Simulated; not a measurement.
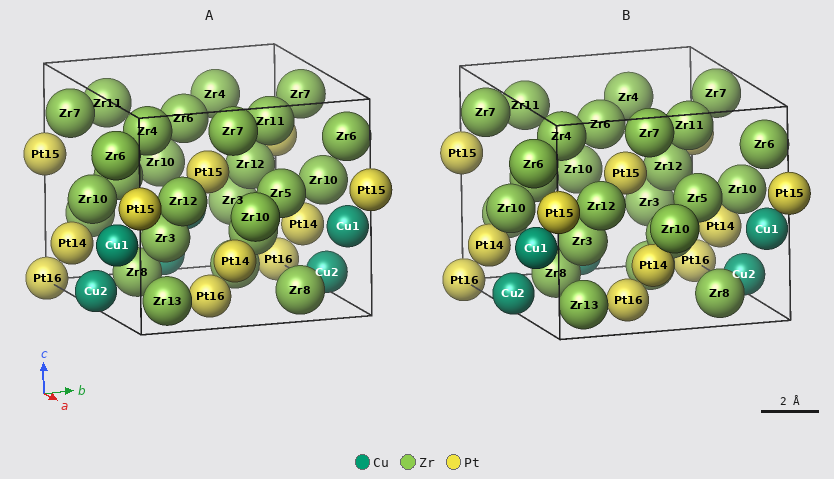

Two geometries of crystalline Zr11Cu2Pt3 (a generated structure, set up in P1) (coarse preliminary run), drawn at one scale. One is the start of a relaxation, the other its converged end. Style: spheres-only. Shown: the conventional cell (2 times the calculation's cell) (origin shifted), slightly off an axis. Lengths and directions refer to the drawn axes.

All numbers below come from DFT PBE, scalar-relativistic, plane waves, PAW. Settings: plane-wave cutoff 420 eV; k-point mesh 3 × 3 × 3; occupations gaussian; smearing width 0.1 eV; no spin polarisation; cell and atoms relaxed; force threshold 0.04 eV/Å; at most 25 steps.

Which of the two is the end point?

Structure B is the relaxed one. Case: elements placed on the bcc lattice at random, relaxed further on a centred mesh. The energy falls by 6.3 meV per atom in 5 accepted moves (6 points after the start). The largest force component goes from 0.27 to 0.038 eV/Å. Pressure: 0.01 GPa at the start and −0.14 GPa at the end. The SCF was repeated once at an unchanged geometry on a basis and grid sized afresh for the cell, which shifted the energy by less than 0.05 meV per atom at most. A Zr atom moves most relative to the cell: 0.21 Å along [1 0 −2]. Largest moves by element: Zr 0.21 Å, Cu 0.16 Å, Pt 0.12 Å. Cell: a 9.461 → 9.632 Å (+1.8 %), b 8.702 → 8.703 Å (0.0 %), c 7.786 → 7.666 Å (−1.5 %), β 91.7° → 93.3°. Volume +0.1 %. Near-neighbour distances that change, for instance: Zr–Zr 3.442 → 3.864 Å, Cu–Zr 3.272 → 3.032 Å, Cu–Zr 3.229 → 3.011 Å, Pt–Pt 3.334 → 3.119 Å. The space group stays Cm (No. 8). The run took 78 s on 4 threads of Intel(R) Xeon(R) 6975P-C (Granite Rapids), with other jobs on the host, peak memory 1.5 GiB.
